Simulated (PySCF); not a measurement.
# C3H6GeN2O (SMILES C[N](C=O)[GeH2][C]#N): what the fields show

Input file:

```
{"job": {"kind": "uv", "xc": "PBE0", "basis": "def2-SVPD", "nstates": 8, "ntriplets": 3}, "charge": 0, "multiplicity": 1}
C     -0.808047    -0.838714     0.970523
N     -0.464738    -0.137963    -0.257219
C     -1.473691     0.251704    -1.071367
O     -2.646533     0.070985    -0.886220
Ge     1.306835     0.158597    -0.635776
C      2.007177     1.188144     0.828523
N      2.421472     1.794725     1.705627
H     -1.892409    -0.929895     1.021075
H     -0.357242    -1.833778     0.976639
H     -0.447774    -0.280016     1.837164
H     -1.081625     0.775147    -1.969435
H      1.399048     0.939029    -1.907701
H      2.033138    -1.157476    -0.629562
```

Command:

```sh
OMP_NUM_THREADS=1 python probes_run.py task.json out
```

Geometry: GFN2-xTB.

Computed with PySCF 2.14.0, PBE0/def2-SVPD, SCF density, gas phase.

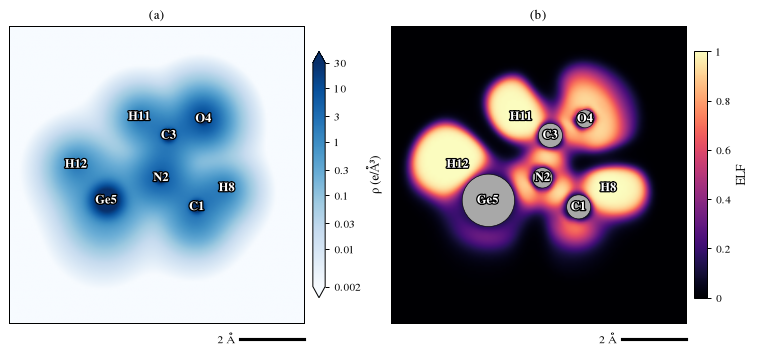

Figure 1. (a) total electron density; (b) ELF on the plane of atoms C1, N2 and C3. Grey discs cover the atomic cores in the ELF map.

**What do the fields say about this system?**

Atoms in the plane: C, N, O, Ge and H. C–O (1.20 Å): the density is about 3.4 e/Å³ at the midpoint; the ELF peaks at about 0.90 between the atoms (a short, multiple covalent bond). Ge–N (1.84 Å): ρ at the midpoint is about 0.97 e/Å³; the ELF peaks at about 0.90 in the valence shell of N, 0.6 Å from its nucleus, and is about 0.50 at the midpoint. C–H (1.09 Å): ρ at the midpoint is about 2 e/Å³; the ELF climbs to about 1 towards the hydrogen, as it does in any bond to H; an ordinary covalent bond to hydrogen. Ge–H (1.50 Å): ρ is about 1.2 e/Å³ halfway; the ELF climbs to about 1 towards the hydrogen. The ELF also peaks beside O4, away from the bonds: lone-pair regions.

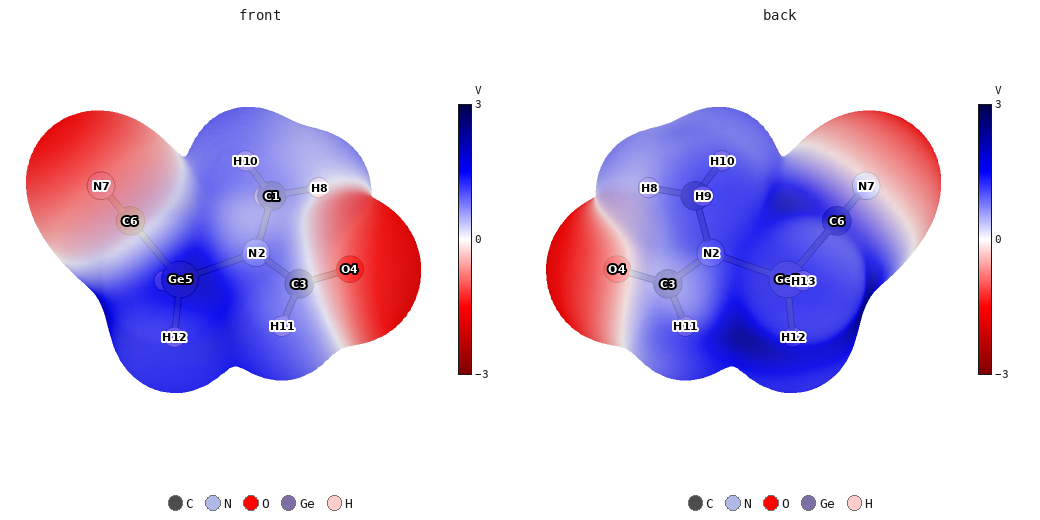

Figure 2. The molecular electrostatic potential painted on the density surface at 0.002 e/bohr³, seen from the front and from behind; the colour scale runs from red (negative) to blue (positive).

**Where is the surface potential most negative and most positive?**

The most negative region (about −1.8 V) lies over O4, the most positive (about +2.4 V) over Ge5. O4 is a likely acceptor of a hydrogen bond.

Cost: the TDDFT PBE0/def2-SVPD run behind this (13 atoms in its input) needed 82 s of wall time on one thread of Intel Xeon at 2.7 GHz, with a peak memory of 0.88 GiB. The host was shared with other jobs, which can slow a run.
